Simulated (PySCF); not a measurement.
**One shape, several levels: CH4S2 (methyl hydrodisulfide)**

We compute a comparison of 6 runs (B3LYP/aug-cc-pVDZ, BHLYP/aug-cc-pVDZ, CAM-B3LYP/aug-cc-pVDZ, M06-2X/aug-cc-pVDZ, M06-L/aug-cc-pVDZ, TPSS/aug-cc-pVDZ) of CH4S2 (methyl hydrodisulfide). The job is set up through a Python script.

Program for the calculation: PySCF 2.14.0.

### Step 1. The molecule

The species is CH4S2 (7 atoms), meant as a singlet with charge 0. As SMILES, `CSS`. The coordinates come from a PBE0-D4/def2-TZVP relaxation. This is one conformer, not always the lowest.

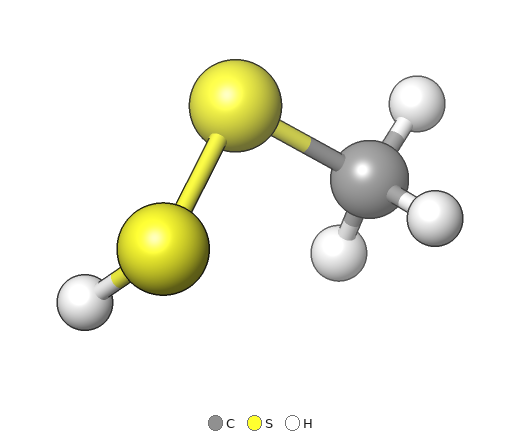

Viewed from a chosen angle; carbon grey, sulfur yellow, hydrogen white.

### Step 2. The energy at B3LYP/aug-cc-pVDZ (run 1)

job.py

```python
from pyscf import gto, dft

molecule = gto.M(
    atom='''
C   -0.757700   0.531000  -0.254500
S    0.410700   0.313400   1.100600
S    1.938900  -0.712100   0.227800
H   -1.170500  -0.425600  -0.574100
H   -0.285300   1.039300  -1.094100
H   -1.562500   1.156200   0.139800
H    1.487600  -1.970200   0.408600
''',
    charge=0,
    spin=0,
    max_memory=1860,
    verbose=3,
    basis='aug-cc-pvdz',
)

myscf = dft.RKS(molecule)
myscf.xc = 'b3lyp'
myscf.conv_tol = 1e-10
myscf.grids.level = 5
myscf.kernel()
if not myscf.converged:
    myscf = myscf.newton().run(myscf.mo_coeff, myscf.mo_occ)

e_final = myscf.e_tot
print(f'total energy: {e_final:.8f} hartree')
```

Command:

```sh
$ OMP_NUM_THREADS=1 python job.py
```

What it wrote:

```text
converged SCF energy = -836.94115920204
total energy: -836.94115920 hartree
```

Run time: 23 s. Hardware: 1 thread of AMD EPYC (Zen 3), shared host; peak memory 0.6 GiB.

### Step 3. A single-point energy at BHLYP/aug-cc-pVDZ (run 2)

input.py

```python
from pyscf import gto, dft

mol = gto.M(
    atom='''
C     -1.431845     1.003445    -0.480935
S      0.776111     0.592240     2.079833
S      3.663990    -1.345674     0.430480
H     -2.211924    -0.804267    -1.084892
H     -0.539139     1.963992    -2.067549
H     -2.952697     2.184901     0.264184
H      2.811157    -3.723138     0.772142
''',
    basis='aug-cc-pvdz',
    charge=0,
    unit='bohr',
    verbose=4,
    max_memory=1860,
)

calc0 = dft.RKS(mol, xc='bhandhlyp')
calc0.grids.level = 5
calc0.conv_tol = 1e-10
calc0.kernel()
if not calc0.converged:
    calc0 = calc0.newton().run(calc0.mo_coeff, calc0.mo_occ)

energy = calc0.e_tot
print('E = %.10f Eh' % energy)
```

Command:

```sh
$ OMP_NUM_THREADS=1 python input.py
```

What it wrote:

```text
PySCF version 2.14.0

[... 75 lines left out ...]
converged SCF energy = -836.872111267485
E = -836.8721112675 Eh
```

Wall time 26 s (1 thread of AMD EPYC (Zen 3), shared host); peak memory 0.6 GiB.

Runs 3 to 5 aren't shown in full; the table further down has their settings and results.

### Step 4. A single-point energy at TPSS/aug-cc-pVDZ (run 6)

input.xyz

```xyz
7
CH4S2
C     -0.757700     0.531000    -0.254500
S      0.410700     0.313400     1.100600
S      1.938900    -0.712100     0.227800
H     -1.170500    -0.425600    -0.574100
H     -0.285300     1.039300    -1.094100
H     -1.562500     1.156200     0.139800
H      1.487600    -1.970200     0.408600
```

input.py

```python
from pyscf import gto, dft

mol = gto.M(
    atom='input.xyz',
    verbose=3,
    charge=0,
    max_memory=1860,
    basis='aug-cc-pvdz',
    spin=0,
)

ks = dft.RKS(mol)
ks.xc = 'tpss'
ks.conv_tol = 1e-10
ks.grids.level = 5
ks.kernel()
if not ks.converged:
    ks = ks.newton().run(ks.mo_coeff, ks.mo_occ)

etot = ks.e_tot
print('E(%s) = %.9f' % ('TPSS', etot))
```

Command:

```sh
$ OMP_NUM_THREADS=1 python input.py
```

What it wrote:

```text
converged SCF energy = -836.960849577454
E(TPSS) = -836.960849577
```

It took 41 s on 1 thread of AMD EPYC (Zen 3), shared host; peak memory 0.66 GiB.

### Step 5. Overview of the runs

| run | level | energy (Eh) | dipole moment (D) | HOMO energy (eV) | LUMO energy (eV) | wall time |
| --- | --- | --- | --- | --- | --- | --- |
| 1 | B3LYP/aug-cc-pVDZ | -836.941159 | 1.77 | -6.74 | -0.95 | 23 s |
| 2 | BHLYP/aug-cc-pVDZ | -836.872111 | 1.84 | -8.06 | 0.11 | 26 s |
| 3 | CAM-B3LYP/aug-cc-pVDZ | -836.895417 | 1.82 | -8.29 | 0.22 | 46 s |
| 4 | M06-2X/aug-cc-pVDZ | -836.837704 | 1.80 | -8.08 | -0.17 | 32 s |
| 5 | M06-L/aug-cc-pVDZ | -836.897224 | 1.84 | -5.97 | -1.35 | 40 s |
| 6 | TPSS/aug-cc-pVDZ | -836.960850 | 1.78 | -5.86 | -1.47 | 41 s |

### Step 6. Outcome

| quantity | value |
| --- | --- |
| run 6: total energy | -836.96085 Eh |
| run 6: dipole moment | 1.78 D |
| run 6: HOMO energy | -5.86 eV |
| run 6: LUMO energy | -1.47 eV |
| run 6: HOMO–LUMO gap | 4.40 eV |

What this shows: The dipole moment (its size) runs from 1.77 D (B3LYP/aug-cc-pVDZ) to 1.84 D (M06-L/aug-cc-pVDZ). The HOMO–LUMO gap runs from 4.40 eV (TPSS/aug-cc-pVDZ) to 8.50 eV (CAM-B3LYP/aug-cc-pVDZ). Totals of different functionals can't be ranked against each other. All runs together took 3.5 min, the longest 46 s.
